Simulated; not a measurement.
# Rb3RhW: a trial structure relaxed

Aim: relax Rb3RhW from this start, tetragonal perovskite type (P4mm, No. 99), and see where it ends.

Method: DFT PBE, scalar-relativistic, plane waves, PAW.

## Step 1: The structure to begin with

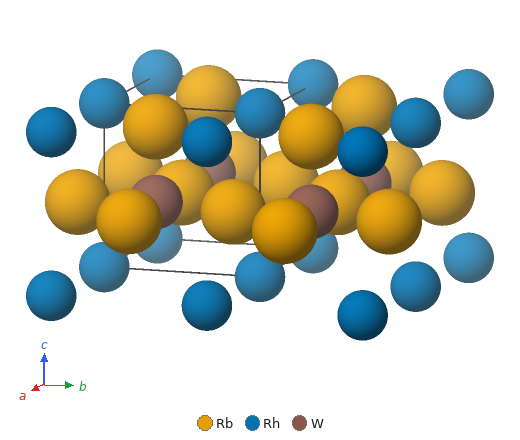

Start, viewed slightly off an axis; rubidium amber, rhodium blue, tungsten brown. 2×2×1 cells are drawn. Atoms on the faces are drawn again on the opposite ones.

Coordinates:

```xyz
5
Lattice="5.0528 0.0000 0.0000 0.0000 5.0528 0.0000 0.0000 0.0000 5.1161" Properties=species:S:1:pos:R:3 pbc="T T T"
Rb    2.5264    2.5264    4.9882
Rb    0.0000    2.5264    2.4813
Rb    2.5264    0.0000    2.4813
Rh    0.0000    0.0000    0.0000
W     2.5264    2.5264    2.6348
```

## Step 2: A first look at the start

input.yaml

```yaml
crystal:
  lattice:
    - [5.0528171971, 0.0, 0.0]
    - [0.0, 5.0528171971, 0.0]
    - [0.0, 0.0, 5.1161357084]
  atoms:
    - { symbol: Rb, position: [0.5, 0.5, 0.975] }
    - { symbol: Rb, position: [0.0, 0.5, 0.485] }
    - { symbol: Rb, position: [0.5, 0.0, 0.485] }
    - { symbol: Rh, position: [0.0, 0.0, 0.0] }
    - { symbol: W, position: [0.5, 0.5, 0.515] }
basis:
  ecutwfc: 420
kpoints:
  mp_grid: { grid: [4, 4, 4] }
hamiltonian:
  xc: pbe
scf:
  occupations: { method: gaussian, width: 0.1 }
  lower_state_search: "off"
output:
  forces: true
  stress: true
  eigenvalues: true
```

Launch:

```sh
$ dft run input.yaml --threads 1 --pin off --max-ram 2560MiB --backend cpu --events-out ev --progress --plain --runs-dir out
```

The program printed, shortened:

```text
[...]
SCF converged after 10 iterations
Free energy (F): -26574.358080 eV
[...]
E sigma→0 (E₀):  -26574.335277 eV
Entropy (-TS):   -0.045607 eV (-9.121 meV/atom)
Fermi energy:    10.148919 eV
[...]
--- Forces (eV/Å), atoms counted from 1 ---
  atom   1  Rb    -0.00000000     0.00000000     2.99262965
  atom   2  Rb    -0.00000000     0.00000000    -0.44663261
  atom   3  Rb     0.00000000     0.00000000    -0.44663261
  atom   4  Rh     0.00000000     0.00000000    -0.11886985
  atom   5  W      0.00000000     0.00000000    -1.98049756
[...]
--- Stress (GPa, compression-positive) ---
       12.820653       0.000000       0.000000
        0.000000      12.820653       0.000000
        0.000000       0.000000      15.006083
  P = ⅓ Tr σ = 13.5491 GPa (135.491 kbar)
--- Band table (eV; the first three rows and the last of 18) ---
[...]
```

Wall time 7.2 s (1 thread of Arm Neoverse V2, shared host); peak memory 0.36 GiB.

The probe gives pressure 13.5 GPa, largest force 2.99 eV/Å, gap on this mesh none (metal). Stress or forces are large, so a loose relaxation on a coarse mesh comes first.

## Step 3: A loose first relaxation

input.yaml: that of step 2 with these lines changed.

```diff
@@ -24 +24,6 @@
   eigenvalues: true
+relax:
+  adjacent_minimum: "off"
+  f_tol: 0.04
+  max_steps: 70
+  cell: { stress_tol: 0.4 }
```

Launch:

```sh
$ dft run input.yaml --threads 1 --pin off --max-ram 2560MiB --backend cpu --events-out ev --progress --plain --runs-dir out
```

The program printed:

```text
Warning: RAYON_NUM_THREADS=1 ignored (pool sized by the plan → 1); use --threads N
Engine: dft, aarch64-unknown-linux-gnu
Pseudopotentials: kind: paw
Pseudopotential: Rb, paw, valence charge 9, recommended cutoff 420 eV (normal), Rb.paw
Pseudopotential: Rh, paw, valence charge 17, recommended cutoff 420 eV (normal), Rh.paw
Pseudopotential: W, paw, valence charge 14, recommended cutoff 420 eV (normal), W.paw
Functional definition: PBE
  parameter kappa = 0.804
  parameter beta = 0.06672455060314922
  exchange = pbe_x(kappa = kappa, mu = beta*pi^2/3)
  correlation = pbe_c(beta = beta)
Crystal: 5 atoms, lattice volume = 130.620 Å³
Basis set: ecut = 420 eV, 2533 PW (Γ), exchange–correlation on 72×72×72 points (8 copies of the dense FFT grid, shifted against one another)
Bands: 35, of which v1, the nominal top of the filled ones, is band 29 counted from 1 (28 counted from 0)
Symmetry: 8 space group operations
Space group: P4mm (ITA 99), of the structure as read, at distance tolerance 5.1e-5 Å
k-points: 18 of 64 (time reversal used)
Non-local potential: Rb, projectors of the file, l = 0: 3, l = 1: 2, l = 2: 2
Non-local potential: Rh, projectors of the file, l = 0: 3, l = 1: 2, l = 2: 2, l = 3: 1
Non-local potential: W, projectors of the file, l = 0: 3, l = 1: 2, l = 2: 2, l = 3: 1
PAW form: soft (Blöchl's): semilocal exchange-correlation on the pseudo side does not see the compensation charge
PAW one-centre angular grid: Rb, 110 points (default); XC on 64 Gauss nodes
PAW one-centre angular grid: Rh, 590 points (default); XC on 64 Gauss nodes
PAW one-centre angular grid: W, 590 points (default); XC on 64 Gauss nodes
Initial density: superposition of atomic densities (neutral atoms: chi_scale 0, normalization atom), corrected by the library's trained network
Initial wavefunctions: pseudopotential atomic-orbital guess
Functional: x = pbe(κ = 0.804, μ = 0.2195149727645171), c = pbe(β = 0.06672455060314922)
SCF iter   1: F=—  HF=-26575.332730 eV  |F-HF|=—  |Δ(HF+E_count)|=         —  Δρ=4.64e-2  dr2=9.54e0  ethr=1.77e-3  ⟨swp⟩=6.6  Hψ=2790  notcnv=0
preconditioner: auto → Kerker (q_TF=auto, 2.383 Å⁻¹)  [metal: Δε(μ)=0.068 eV  Ē_g=8.486 eV  σ=0.100 eV  W_gap=0.36  n_scr=26 (ndim 8)  ℏωp=19.5 eV  f_vac=0.000  D(μ)=4.59/eV (n_scr^D=32)]
SCF iter   2: F=—  HF=-26574.476511 eV  |F-HF|=—  |Δ(HF+E_count)|=   8.56e-1  Δρ=1.53e-2  dr2=8.79e-1  ethr=1.77e-3  ⟨swp⟩=2.9  Hψ=1065  notcnv=0  defer=18
SCF iter   3: F=—  HF=-26574.361745 eV  |F-HF|=—  |Δ(HF+E_count)|=   1.15e-1  Δρ=5.65e-3  dr2=6.42e-2  ethr=1.52e-3  ⟨swp⟩=2.7  Hψ=892  notcnv=0  defer=18
SCF iter   4: F=—  HF=-26574.358219 eV  |F-HF|=—  |Δ(HF+E_count)|=   3.53e-3  Δρ=1.73e-3  dr2=5.81e-3  ethr=1.11e-4  ⟨swp⟩=1.3  Hψ=674  notcnv=0  defer=19
SCF iter   5: F=—  HF=-26574.357937 eV  |F-HF|=—  |Δ(HF+E_count)|=   2.82e-4  Δρ=8.06e-4  dr2=4.28e-4  ethr=1.00e-5  ⟨swp⟩=2.0  Hψ=876  notcnv=0  defer=19
SCF iter   6: F=—  HF=-26574.357991 eV  |F-HF|=—  |Δ(HF+E_count)|=   5.39e-5  Δρ=5.49e-4  dr2=1.83e-4  ethr=7.37e-7  ⟨swp⟩=2.3  Hψ=913  notcnv=0  defer=19
SCF iter   7: F=—  HF=-26574.357985 eV  |F-HF|=—  |Δ(HF+E_count)|=   6.06e-6  Δρ=1.01e-4  dr2=1.30e-5  ethr=3.16e-7  ⟨swp⟩=1.1  Hψ=621  notcnv=0  defer=19
SCF iter   8: F=—  HF=-26574.358079 eV  |F-HF|=—  |Δ(HF+E_count)|=   9.47e-5  Δρ=2.89e-5  dr2=1.46e-6  ethr=2.24e-8  ⟨swp⟩=2.2  Hψ=859  notcnv=0  defer=19
SCF iter   9: F=—  HF=-26574.358080 eV  |F-HF|=—  |Δ(HF+E_count)|=   5.33e-7  Δρ=9.85e-6  dr2=1.75e-7  ethr=2.52e-9  ⟨swp⟩=1.9  Hψ=682  notcnv=0  defer=19
SCF iter  10: F=-26574.358080 eV  HF=-26574.358080 eV  |F-HF|=2.86e-9  |Δ(HF+E_count)|=   8.37e-8  Δρ=3.09e-6  dr2=1.73e-8  ethr=1.72e-10  ⟨swp⟩=8.1  Hψ=2620  notcnv=0
SCF 1 converged in 10 iterations: F = -26574.358080 eV  dr2 = 1.73e-8
relax step   1: F+E_penalty+E_count = -26574.35808004 eV  Δ(F+E_penalty+E_count) = +0.000e0 eV  max|allowed force component| = 2.993e0 eV/Å  Δτ_max = 0.0000 Å  P = +13.549 GPa  Ω = 130.620 Å³  (10 SCF iters, dr2 threshold 1.00e-7 eV, accepted)
[... from here on, the SCF cycles and remarks between the steps are left out, and one step in 2 is shown ...]
relax step   2: F+E_penalty+E_count = -26575.79935354 eV  Δ(F+E_penalty+E_count) = -1.441e0 eV  max|allowed force component| = 6.155e-1 eV/Å  Δτ_max = 0.1485 Å  P = +6.949 GPa  Ω = 149.702 Å³  energy of the carried Pulay correction = -1.947e-3 eV  (10 SCF iters, dr2 threshold 5.00e-7 eV, accepted)
relax step   4: F+E_penalty+E_count = -26576.96049249 eV  Δ(F+E_penalty+E_count) = -4.008e-1 eV  max|allowed force component| = 3.368e-1 eV/Å  Δτ_max = 0.1870 Å  P = +1.562 GPa  Ω = 190.944 Å³  energy of the carried Pulay correction = -5.375e-3 eV  (12 SCF iters, dr2 threshold 5.00e-7 eV, accepted)
relax step   6: F+E_penalty+E_count = -26577.23262014 eV  Δ(F+E_penalty+E_count) = -9.944e-2 eV  max|allowed force component| = 3.303e-1 eV/Å  Δτ_max = 0.1951 Å  P = -0.164 GPa  Ω = 208.932 Å³  energy of the carried Pulay correction = -6.616e-3 eV  (11 SCF iters, dr2 threshold 5.00e-7 eV, accepted)
relax step   8: F+E_penalty+E_count = -26577.45964894 eV  Δ(F+E_penalty+E_count) = -1.188e-1 eV  max|allowed force component| = 2.898e-1 eV/Å  Δτ_max = 0.1953 Å  P = -0.424 GPa  Ω = 207.875 Å³  energy of the carried Pulay correction = -6.546e-3 eV  (11 SCF iters, dr2 threshold 5.00e-7 eV, accepted)
relax step  10: F+E_penalty+E_count = -26577.61680206 eV  Δ(F+E_penalty+E_count) = -7.250e-2 eV  max|allowed force component| = 2.602e-1 eV/Å  Δτ_max = 0.0505 Å  P = -0.449 GPa  Ω = 196.182 Å³  energy of the carried Pulay correction = -5.750e-3 eV  (9 SCF iters, dr2 threshold 5.00e-7 eV, accepted)
relax step  12: F+E_penalty+E_count = -26577.93937553 eV  Δ(F+E_penalty+E_count) = -1.920e-1 eV  max|allowed force component| = 2.886e-1 eV/Å  Δτ_max = 0.1073 Å  P = -0.390 GPa  Ω = 170.471 Å³  energy of the carried Pulay correction = -3.788e-3 eV  (10 SCF iters, dr2 threshold 5.00e-7 eV, accepted)
relax step  14: F+E_penalty+E_count = -26578.58858534 eV  Δ(F+E_penalty+E_count) = -3.267e-1 eV  max|allowed force component| = 2.094e-1 eV/Å  Δτ_max = 0.0395 Å  P = -0.811 GPa  Ω = 145.899 Å³  energy of the carried Pulay correction = -1.580e-3 eV  (9 SCF iters, dr2 threshold 5.00e-7 eV, accepted)
relax step  16: F+E_penalty+E_count = -26578.80963374 eV  Δ(F+E_penalty+E_count) = -9.374e-3 eV  max|allowed force component| = 1.866e0 eV/Å  Δτ_max = 0.1497 Å  P = -1.599 GPa  Ω = 124.983 Å³  energy of the carried Pulay correction = +6.307e-4 eV  (9 SCF iters, dr2 threshold 5.00e-7 eV, accepted)
relax step  18: F+E_penalty+E_count = -26578.99383378 eV  Δ(F+E_penalty+E_count) = -1.842e-1 eV  max|allowed force component| = 1.981e-1 eV/Å  Δτ_max = 0.0936 Å  P = -0.959 GPa  Ω = 128.144 Å³  energy of the carried Pulay correction = +2.736e-4 eV  (12 SCF iters, accepted)
relax step  20: F+E_penalty+E_count = -26579.00032163 eV  Δ(F+E_penalty+E_count) = -6.488e-3 eV  max|allowed force component| = 1.293e-2 eV/Å  Δτ_max = 0.0082 Å  P = -0.031 GPa  Ω = 126.713 Å³  energy of the carried Pulay correction = +4.341e-4 eV  (10 SCF iters, accepted)
relax step  22: F+E_penalty+E_count = -26579.97545690 eV  Δ(F+E_penalty+E_count) = -1.169e-1 eV  max|allowed force component| = 1.135e-1 eV/Å  Δτ_max = 0.0064 Å  P = +6.044 GPa  Ω = 126.649 Å³  energy of the carried Pulay correction = +3.307e-5 eV  (6 SCF iters, dr2 threshold 5.00e-7 eV, accepted)
relax step  24: F+E_penalty+E_count = -26580.36670677 eV  Δ(F+E_penalty+E_count) = -2.260e-1 eV  max|allowed force component| = 7.545e-2 eV/Å  Δτ_max = 0.0097 Å  P = +4.311 GPa  Ω = 129.855 Å³  energy of the carried Pulay correction = -2.306e-4 eV  (8 SCF iters, dr2 threshold 5.00e-7 eV, accepted)
relax step  26: F+E_penalty+E_count = -26580.99879607 eV  Δ(F+E_penalty+E_count) = -3.257e-1 eV  max|allowed force component| = 9.607e-2 eV/Å  Δτ_max = 0.0213 Å  P = +3.310 GPa  Ω = 132.869 Å³  energy of the carried Pulay correction = -3.677e-4 eV  (8 SCF iters, dr2 threshold 5.00e-7 eV, accepted)
relax step  28: F+E_penalty+E_count = -26581.49918985 eV  Δ(F+E_penalty+E_count) = -2.298e-1 eV  max|allowed force component| = 6.915e-2 eV/Å  Δτ_max = 0.0437 Å  P = +2.544 GPa  Ω = 139.216 Å³  energy of the carried Pulay correction = -8.202e-4 eV  (9 SCF iters, dr2 threshold 5.00e-7 eV, accepted)
relax step  30: F+E_penalty+E_count = -26581.82492015 eV  Δ(F+E_penalty+E_count) = -1.584e-1 eV  max|allowed force component| = 1.907e-1 eV/Å  Δτ_max = 0.0411 Å  P = +1.188 GPa  Ω = 146.445 Å³  energy of the carried Pulay correction = -1.323e-3 eV  (9 SCF iters, dr2 threshold 5.00e-7 eV, accepted)
relax step  32: F+E_penalty+E_count = -26581.95460441 eV  Δ(F+E_penalty+E_count) = -2.823e-2 eV  max|allowed force component| = 1.320e-1 eV/Å  Δτ_max = 0.0385 Å  P = -0.131 GPa  Ω = 151.804 Å³  energy of the carried Pulay correction = -1.611e-3 eV  (9 SCF iters, dr2 threshold 5.00e-7 eV, accepted)
relax step  34: F+E_penalty+E_count = -26582.19600429 eV  Δ(F+E_penalty+E_count) = -2.387e-1 eV  max|allowed force component| = 2.198e-2 eV/Å  Δτ_max = 0.0000 Å  P = +1.868 GPa  Ω = 151.836 Å³  stress off target by 5.02e0 GPa  SCF on the basis re-selected at this cell (its energy is not comparable with the rows above)  (10 SCF iters)
relax step  36: F+E_penalty+E_count = -26582.39612587 eV  Δ(F+E_penalty+E_count) = -8.580e-2 eV  max|allowed force component| = 1.584e-2 eV/Å  Δτ_max = 0.0181 Å  P = +0.950 GPa  Ω = 160.205 Å³  energy of the carried Pulay correction = -8.370e-4 eV  (10 SCF iters, dr2 threshold 5.00e-7 eV, accepted)
relax step  38: F+E_penalty+E_count = -26582.48747298 eV  Δ(F+E_penalty+E_count) = -3.289e-2 eV  max|allowed force component| = 2.854e-2 eV/Å  Δτ_max = 0.0133 Å  P = +0.231 GPa  Ω = 167.879 Å³  energy of the carried Pulay correction = -1.914e-3 eV  (10 SCF iters, dr2 threshold 5.00e-7 eV, accepted)
relax step  40: F+E_penalty+E_count = -26582.50378960 eV  Δ(F+E_penalty+E_count) = -6.440e-3 eV  max|allowed force component| = 2.661e-3 eV/Å  Δτ_max = 0.0000 Å  P = +0.092 GPa  Ω = 171.266 Å³  stress off target by 2.35e-1 GPa  SCF on the basis re-selected at this cell (its energy is not comparable with the rows above)  (8 SCF iters)
[... 1 line left out ...]
SCF converged after 8 iterations
Free energy (F): -26582.503790 eV
Harris-Foulkes:  -26582.503790 eV  (|F-HF|=3.13e-10)
Internal energy: -26582.473846 eV  (E = F + TS)
E sigma→0 (E₀):  -26582.488818 eV
Entropy (-TS):   -0.029943 eV (-5.989 meV/atom)
Fermi energy:    8.020833 eV
--- Per-component energies (eV) ---
  E_band       = -787.704934
  E_kinetic    = 1596.732933
  E_local      = -9557.023740  (includes V_loc(G=0)·N_el)
  E_nonlocal   = 880.274176
  E_hartree    = 3861.229253
  E_xc         = -876.416735
  E_vxc        = -922.814633  (∫ρ·V_xc dr)
  E_paw        = -20003.852230  (= ΣΔE_a)
  E_vpaw       = -507.332156  (= ΣTr[D̂ρ^β])
  E_aug_tail   = 0.000818  (compensation charges beyond the density's cutoff)
  E_ewald      = -2483.418322
  E_smearing   = -0.029943  (= −TS)
  E_closure    = -0.000000  (closes the sum)
  Σ components = -26582.503790   (vs F -26582.503790, Δ=0.00e0)
--- Forces (eV/Å), atoms counted from 1 ---
  atom   1  Rb    -0.00000000    -0.00000000     0.00265993
  atom   2  Rb     0.00000000    -0.00000000    -0.00189404
  atom   3  Rb    -0.00000000     0.00000000    -0.00189404
  atom   4  Rh    -0.00000000    -0.00000000     0.00012895
  atom   5  W     -0.00000000    -0.00000000     0.00099420
  max |Σ_I F_I| component: 4.99e-6 eV/Å
--- Stress (GPa, compression-positive) ---
        0.019798      -0.000000       0.000000
       -0.000000       0.019798       0.000000
        0.000000       0.000000       0.235397
  P = ⅓ Tr σ = 0.0917 GPa (0.917 kbar)
--- Band table (eV; the first three rows and the last of 18) ---
[... 4 lines left out ...]
--- Relaxed structure (37 steps of the walk, 35 accepted, 3 SCFs on fresh bases) ---
  F+E_penalty+E_count = -26582.50378960 eV   max|allowed force component| = 2.661e-3 eV/Å   (the final SCF, on the basis selected at the relaxed cell)
  cell:  # Å, volume = 171.2663 Å³
    - [3.9809733301474677, -2.9728251104059684e-33, -1.669816684998191e-32]
    - [-2.9728251104059684e-33, 3.9809733301474677, 0.0]
    - [-1.690741706132672e-32, 0.0, 10.806704802885859]
  atoms:
    - { symbol: Rb, position: [0.5, 0.5, 1.042748073532051] }
    - { symbol: Rb, position: [3.9349967528568455e-33, 0.5, 0.47346291809390767] }
    - { symbol: Rb, position: [0.5, -4.276423536147513e-50, 0.47346291809390767] }
    - { symbol: Rh, position: [2.4008292332783197e-33, 0.0, -0.26414522087851644] }
    - { symbol: W, position: [0.5, 0.5, 0.7344713111586498] }
```

Wall time 5.6 min (1 thread of Arm Neoverse V2, shared host); peak memory 0.42 GiB.

Relaxation path:

```
step  energy from step 1 (eV/cell)  largest force component (eV/Å)  pressure (GPa)  volume (Å³)
   1                        0.0000                          2.9926           13.55       130.62
   2                       -1.4413                          0.6155            6.95       149.70
   3                       -2.2016                          0.3881            3.67       170.25
   4                       -2.6024                          0.3368            1.56       190.94
   5                       -2.7751                          0.3097            0.28       204.23
   6                       -2.8745                          0.3303           -0.16       208.93
   7                       -2.9827                          0.4101           -0.31       209.44
   8                       -3.1016                          0.2898           -0.42       207.87
   9                       -3.1862                          0.2529           -0.54       202.80
  10                       -3.2587                          0.2602           -0.45       196.18
  11                       -3.3893                          0.1779           -0.35       182.50
  12                       -3.5813                          0.2886           -0.39       170.47
  13                       -3.9038                          0.2526           -0.98       158.43
  14                       -4.2305                          0.2094           -0.81       145.90
  15                       -4.4422                          0.8195            0.60       134.33
  16                       -4.4516                          1.8655           -1.60       124.98
  17                       -3.9976                          2.8646            7.43       111.48
  18                       -4.6358                          0.1981           -0.96       128.14
  19                       -4.6216                          0.2581            1.82       124.99
  20                       -4.6422                          0.0129           -0.03       126.71
  21                       -5.5005                          0.1072            6.17       126.71
  22                       -5.6174                          0.1135            6.04       126.65
  23                       -5.7827                          0.0574            5.21       128.10
  24                       -6.0086                          0.0755            4.31       129.86
  25                       -6.3150                          0.1127            3.62       131.53
  26                       -6.6407                          0.0961            3.31       132.87
  27                       -6.9113                          0.0682            2.83       135.62
  28                       -7.1411                          0.0691            2.54       139.22
  29                       -7.3085                          0.2699            1.64       142.55
  30                       -7.4668                          0.1907            1.19       146.44
  31                       -7.5683                          0.1289            0.55       149.78
  32                       -7.5965                          0.1320           -0.13       151.80
  33                       -7.5992                          0.0229           -0.03       151.84
  34                       -7.8379                          0.0220            1.87       151.84
  35                       -7.9522                          0.0436            1.33       156.29
  36                       -8.0380                          0.0158            0.95       160.20
  37                       -8.0965                          0.0252            0.61       164.04
  38                       -8.1294                          0.0285            0.23       167.88
  39                       -8.1393                          0.0028            0.04       171.27
  40                       -8.1457                          0.0027            0.09       171.27
```

Step 1 is the start. Steps 21, 34, 40 each repeat the geometry before them on a plane-wave basis chosen anew, so the energy can jump there without any move. Steps 17, 19 were tried and not accepted.

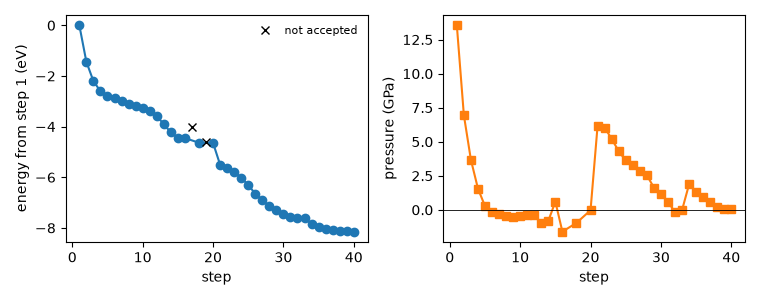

Energy and pressure along the relaxation.

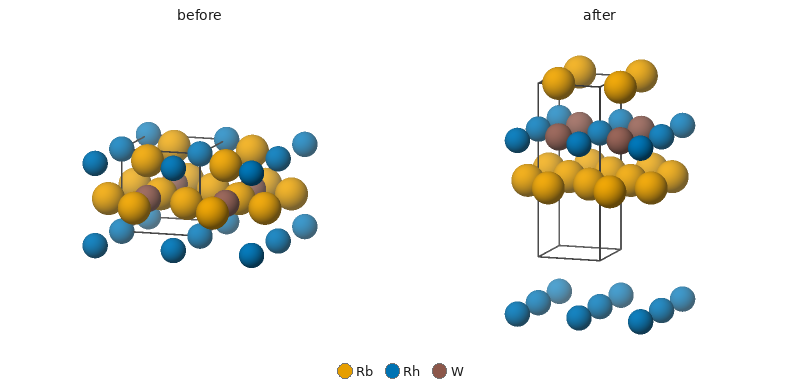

Before and after, at one scale.

|  | before | after | change |
| --- | --- | --- | --- |
| a (Å) | 5.053 | 3.981 | -21.2 % |
| b (Å) | 5.053 | 3.981 | -21.2 % |
| c (Å) | 5.116 | 10.807 | +111.2 % |
| volume (Å³/atom) | 26.12 | 34.25 | +31.1 % |
| shortest distance (Å) | 2.353 | 2.815 | +19.6 % |
| space group (0.01 Å) | P4mm | P4mm | same |

Forces and stress were held to the start's 8 operations: a distortion of lower symmetry was not tested.

(Continued in part 2 of 2.)
